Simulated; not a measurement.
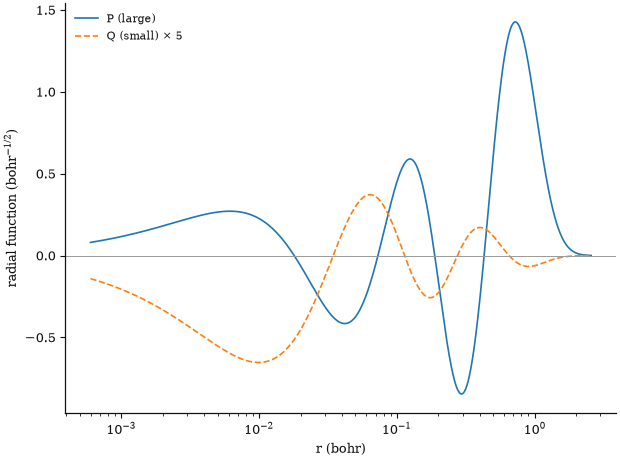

Po²⁰⁺ (Z = 84, 64 electrons); electrons: [Kr] 4d10 4f14 5s2 5p2 (open shells shared over both j by 2j + 1). All numbers are computed, not measured: Dirac Kohn-Sham, PBEsol, spin-unpolarised, spherical densities, point nucleus (the in-house radial solver).

The plot shows the large and small radial components of the 5s1/2 spinor.

### Describe it and give its main numbers.

The spinor has κ = −1: the large component has l = 0 and 4 radial nodes (r = 0.0180, 0.0729, 0.188 and 0.430 bohr), the small one has l = 1. The small component carries 0.097 % of the norm; ⟨r⟩ = 0.748 bohr and the eigenvalue is −586.1 eV.

The run behind this took 0.14 s on one thread (processor not recorded).
